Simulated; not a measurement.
# Gd$_{3}$Ag$_{6}$O: geometry relaxation (part 1 of 4)

Gd$_{3}$Ag$_{6}$O (slab, 10 atoms in the cell), computed with DFT PBE+U, scalar-relativistic, plane waves, PAW, Ueff = 6 eV on Gd f, spin-polarised.

The input holds or restrains some coordinates. Forces given for the steps count only the free coordinates. It belongs to a series of runs on one base structure; here: O put at a hollow Gd-Ag-Ag site. Figures and captions count atoms from 1; the log counts them from 0 in places.

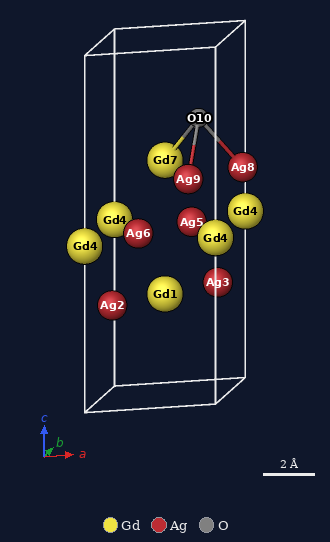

Fig. 1: The structure as given in the input (ball-and-stick view of the cell of the calculation, with the vacuum cut short, seen slightly off an axis; atoms are numbered from 1 in the order of the input). An atom can appear more than once, as a periodic image.

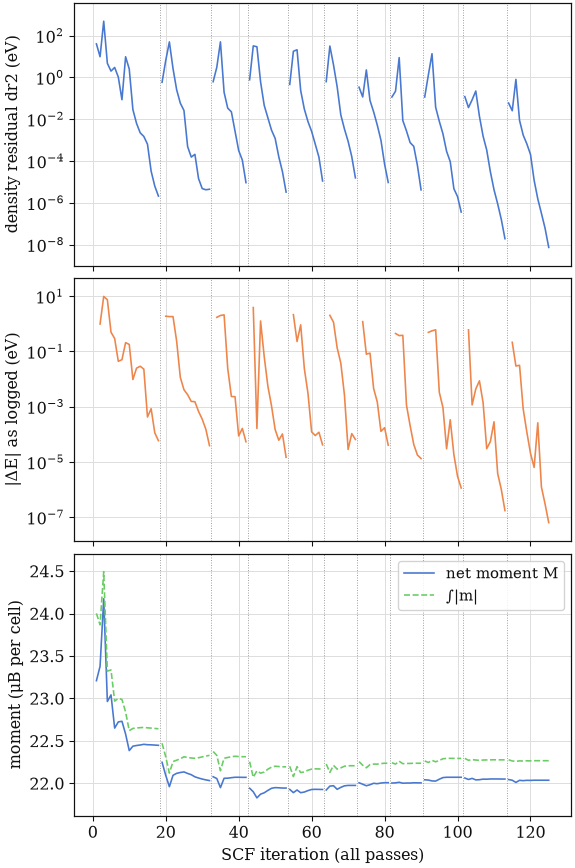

Fig. 2: Convergence of the self-consistent field: density residual dr2, size of the energy change and magnetic moment against the SCF iteration. The dotted lines part the SCF passes of the relaxation: geometry steps, rejected trials and re-solves on a re-selected basis. The 11 passes take 9 to 18 iterations each, 125 in all. The net moment goes from 23.2 to 22.0 μB per cell.

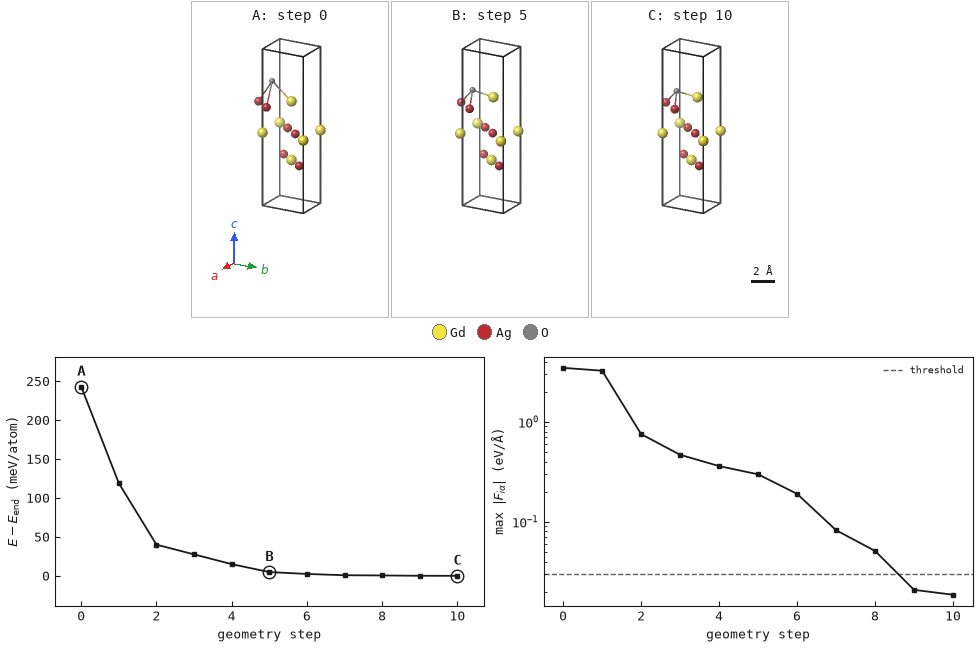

Fig. 3: Frames of the restrained relaxation (ball-and-stick view of the cell of the calculation, with the vacuum cut short, seen slightly off an axis) above the curves, on which the letters mark them (the first geometry is step 0 here and step 1 in the log).

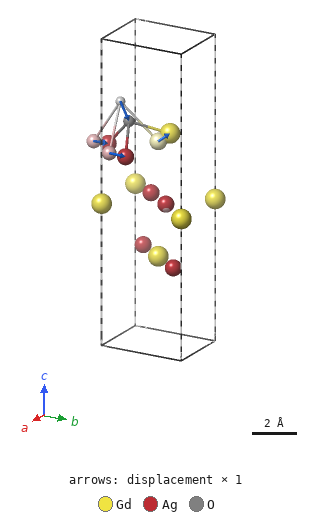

Fig. 4: Start (faint) and end (solid) with the displacements as blue arrows, at true length (ball-and-stick view of the cell of the calculation, with the vacuum cut short, seen slightly off an axis). O10 moves most: 1.02 Å. By element the largest moves are O 1.02 Å, Ag 0.77 Å, Gd 0.66 Å. The lattice vectors keep their values. Among the contacts that change: Gd7–O10 2.634 → 2.037 Å, Ag8–O10 2.778 → 2.290 Å. Among the angles that change: Ag8–O10–Ag9 69.9° → 102.0°, Gd7–O10–Ag8 70.2° → 93.0°. The energy falls by 243 meV per atom in 10 geometry steps. The largest force component goes from 3.5 to 0.019 eV/Å. (Atoms are counted from 1 in the order of the input.)

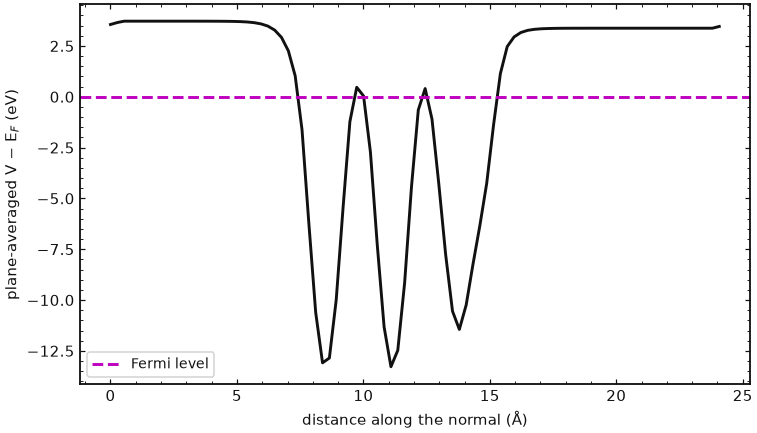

Fig. 5: Plane average of the electrostatic potential energy of an electron across the cell, from the Fermi level. The vacuum level lies 3.37 eV above the Fermi level on the upper side and 3.72 eV on the lower.

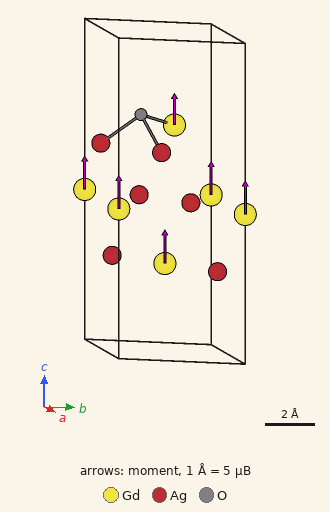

Fig. 6: Magnetic moments of the sites as pink arrows (ball-and-stick view of the cell of the calculation, with the vacuum cut short, seen slightly off an axis); small moments hardly show. The run is collinear, so the axis drawn is arbitrary. Site moments: Gd1 (7.17 μB); Gd4 (7.14 μB); Gd7 (6.75 μB). They are counted near the atoms and needn't add up to the moment of the cell. Atoms are counted from 1 in the order of the input.

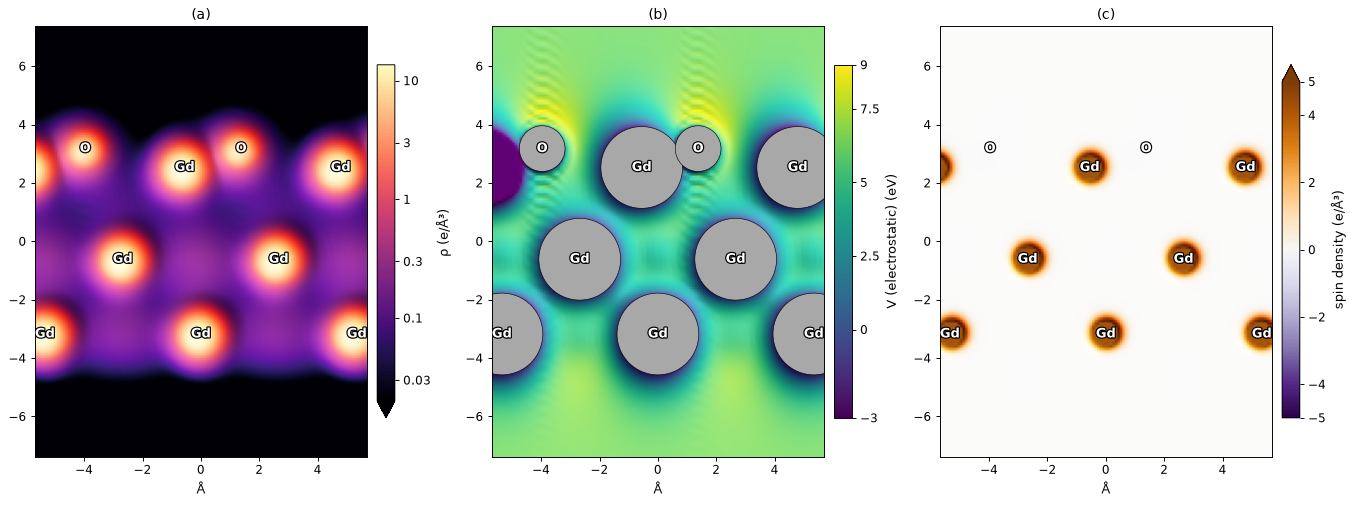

Fig. 7: (a) valence charge density (pseudo); (b) electrostatic potential (local pseudopotential plus Hartree) felt by an electron; (c) spin density on the (110) plane of the calculation cell, a cut from vacuum to vacuum. Grey discs, where drawn, cover atomic cores. The section cuts through Gd and O sites. Gd–O (2.04 Å): ρ at the midpoint is about 0.96 e/Å³. The density dies away to nearly zero in the vacuum. The cell of the calculation (10 atoms) carries 22.0 μB net. In a PAW calculation such maps are meaningful between the atoms, not at the nuclei.

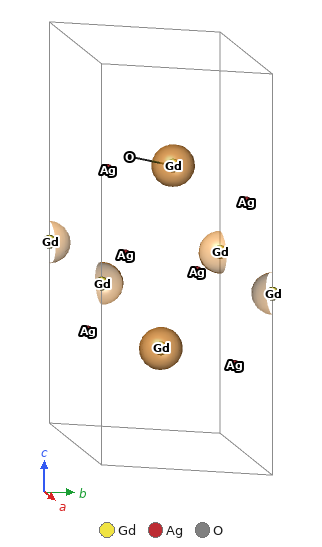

Fig. 8: Isosurface of the spin density at +1.5 e/Å³ (orange), seen slightly off an axis. Sticks mark near contacts. The cell of the calculation (10 atoms) carries 22.0 μB net.

The input that produced these results follows, with the program's output.

### Input
```yaml
crystal:
  lattice:
    - [5.4058867262, 0.0, 0.0]
    - [2.7655091086, 4.6449510941, 0.0]
    - [0.0, 0.0, 24.3429546723]
  atoms:
    - { symbol: Gd, position: [0.5, 0.5, 0.3491770048], spin: 7.91 }
    - { symbol: Ag, position: [0.1716629522, 0.1716629522, 0.3491770048] }
    - { symbol: Ag, position: [0.8283370478, 0.8283370478, 0.3491770048] }
    - { symbol: Gd, position: [0.0, 0.0, 0.4564167437], spin: 7.81 }
    - { symbol: Ag, position: [0.6661522835, 0.6661522835, 0.4581208568] }
    - { symbol: Ag, position: [0.3338477165, 0.3338477165, 0.4581208568] }
    - { symbol: Gd, position: [0.5, 0.5, 0.5689381485], spin: 7.91 }
    - { symbol: Ag, position: [0.1693885413, 0.1693885413, 0.5625494216] }
    - { symbol: Ag, position: [0.8306114587, 0.8306114587, 0.5625494216] }
    - { symbol: O, position: [0.8333333333, 0.1666666667, 0.6486326649], spin: 2.0 }
basis:
  ecutwfc: 420
kpoints:
  mp_grid: { grid: [6, 6, 1] }
hamiltonian:
  xc: pbe
  hubbard: { sites: [{ species: Gd, l: f, u_eff: 6.0 }] }
scf:
  occupations: { method: gaussian, width: 0.1 }
  lower_state_search: "off"
output:
  forces: true
  eigenvalues: true
  populations: true
  write_density: true
  write_potential: true
  elf: true
  volumetric_format: npy
magnetization:
  spin_polarized: true
relax:
  adjacent_minimum: "off"
  f_tol: 0.03
  max_steps: 70
  constraints: [{ sites: [0, 1, 2] }]
efield:
  axis: 3
  dipole_correction: true
  ramp_width: 0.04
```

Launch command:
```bash
dft run input.yaml --threads 8 --pin off --max-ram 14336MiB --backend cpu --events-out ev --progress --plain --runs-dir out
```

### Output
```
Gd: projections on atomic orbitals take those of the free atom [Kr 4d10] 4f7 5s2 5p6 5d1 6s2, of charge +0.00 (hamiltonian.pseudopotentials.projection_atoms); the dataset's partial waves leave at most 2.5e-4 of an orbital's norm unspanned inside its sphere
Ag: projections on atomic orbitals take those of the free atom [Ar 3d10] 4s2 4p6 4d10 5s1, of charge +0.00 (hamiltonian.pseudopotentials.projection_atoms); the dataset's partial waves leave at most 1.2e-5 of an orbital's norm unspanned inside its sphere
O: projections on atomic orbitals take those of the free atom [He] 2s2 2p4, of charge +0.00 (hamiltonian.pseudopotentials.projection_atoms); the dataset's partial waves leave at most 1.9e-8 of an orbital's norm unspanned inside its sphere
Engine: dft, aarch64-unknown-linux-gnu
Pseudopotentials: kind: paw
Pseudopotential: Gd, paw, valence charge 18, recommended cutoff 420 eV (normal), Gd.paw
Pseudopotential: Ag, paw, valence charge 19, recommended cutoff 420 eV (normal), Ag.paw
Pseudopotential: O, paw, valence charge 6, recommended cutoff 420 eV (normal), O.paw
Functional definition: PBE
  parameter kappa = 0.804
  parameter beta = 0.06672455060314922
  exchange = pbe_x(kappa = kappa, mu = beta*pi^2/3)
  correlation = pbe_c(beta = beta)
Crystal: 10 atoms, lattice volume = 611.254 Å³
Basis set: ecut = 420 eV, 11903 PW (Γ), exchange–correlation on 80×80×360 points (8 copies of the dense FFT grid, shifted against one another)
Bands: 120, of which v1, the nominal top of the filled ones, is band 87 counted from 1 (86 counted from 0)
Symmetry: 2 space group operations
k-points: 13 of 36 (time reversal used)
Non-local potential: Gd, projectors of the file, l = 0: 3, l = 1: 2, l = 2: 2, l = 3: 3
Non-local potential: Ag, projectors of the file, l = 0: 3, l = 1: 2, l = 2: 2, l = 3: 1
Non-local potential: O, projectors of the file, l = 0: 2, l = 1: 2, l = 2: 1
PAW form: soft (Blöchl's): semilocal exchange-correlation on the pseudo side does not see the compensation charge
PAW one-centre angular grid: Gd, 590 points (default); XC on 64 Gauss nodes
PAW one-centre angular grid: Ag, 590 points (default); XC on 64 Gauss nodes
PAW one-centre angular grid: O, 110 points (default); XC on 64 Gauss nodes
Initial density: superposition of atomic densities (neutral atoms: chi_scale 0, normalization atom)
Starting moments: Σ|m| = 25.63 μB on 4 of 10 sites
Initial wavefunctions: pseudopotential atomic-orbital guess
Functional: x = pbe(κ = 0.804, μ = 0.2195149727645171), c = pbe(β = 0.06672455060314922)
```

Time and hardware: the PBE+U relaxation behind this (10 atoms in its input) took 14 min of wall time on 8 threads of Arm Neoverse N1, with a peak memory of 3.8 GiB. The host was shared with other jobs. The program was a development build.
